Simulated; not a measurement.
Run report: SiH2Se2Cl2, molecular dynamics

SiH2Se2Cl2, SMILES Cl[Si](Cl)([SeH])[SeH], set up with RKS PBE, rpa/def2-SVP.

The geometry comes from this level: PBE0-D4/def2-TZVP.

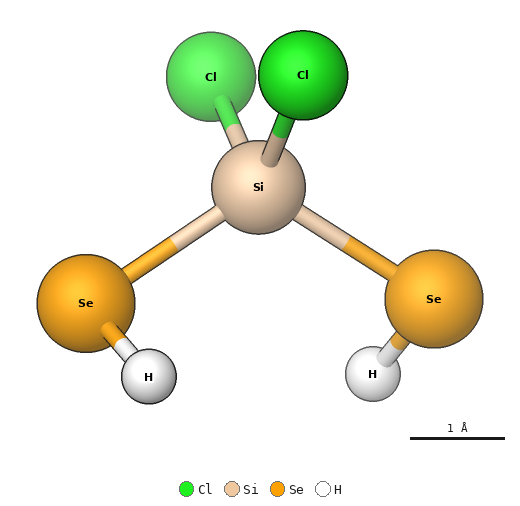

*The starting structure (ball-and-stick view, seen at a tilt).*

Bond lengths as drawn: Cl–Si 2.04 Å, H–Se 1.47 Å and Se–Si 2.26 Å.

## Input file
```yaml
crystal:
  periodic: [false, false, false]
  atoms:
    - {symbol: Cl, position_ang: [-0.489389, -2.311733, -0.606350]}
    - {symbol: Si, position_ang: [0.182955, -0.541429, 0.160584]}
    - {symbol: Cl, position_ang: [1.567020, -0.941022, 1.609336]}
    - {symbol: Se, position_ang: [-1.417006, 0.617778, 1.250814]}
    - {symbol: Se, position_ang: [1.053422, 0.523243, -1.628541]}
    - {symbol: H, position_ang: [-2.159335, 0.853889, 0.004168]}
    - {symbol: H, position_ang: [1.323334, 1.731274, -0.835610]}
basis:
  gaussian: {orbitals: def2-SVP}
hamiltonian: {xc: {name: PBE}}
correlation: {method: rpa}
md: {timestep: 0.5 fs, n_steps: 20, ensemble: nvt_langevin, temperature: 700, initial_velocities: maxwell_boltzmann, friction: 0.01, seed: 64}
```

Launched with:
```bash
dft run in.yaml --threads 4 --pin off --events-out ev --progress --plain --max-ram 11315MiB
```

## The program's output
```
Error: forces are implemented only for Hartree–Fock and Kohn–Sham states of molecules, for MP2, coupled cluster and FCI on these and for active spaces without a correction or with SC-NEVPT2: ask for no forces
```

## What the run reported

- outcome: refused by the program
- hardware: 4 threads of Arm Neoverse V2, 23 GiB of memory available, shared host

## Diagnosis

The program refused the input: “forces are implemented only for Hartree–Fock and Kohn–Sham states of molecules, for MP2, coupled cluster and FCI on these and for active spaces without a correction or with SC-NEVPT2: ask for no forces”

The run behind this (7 atoms in its input) lasted 0.05 s of wall time on 4 threads of Arm Neoverse V2. The machine was shared, and the program was a development build.
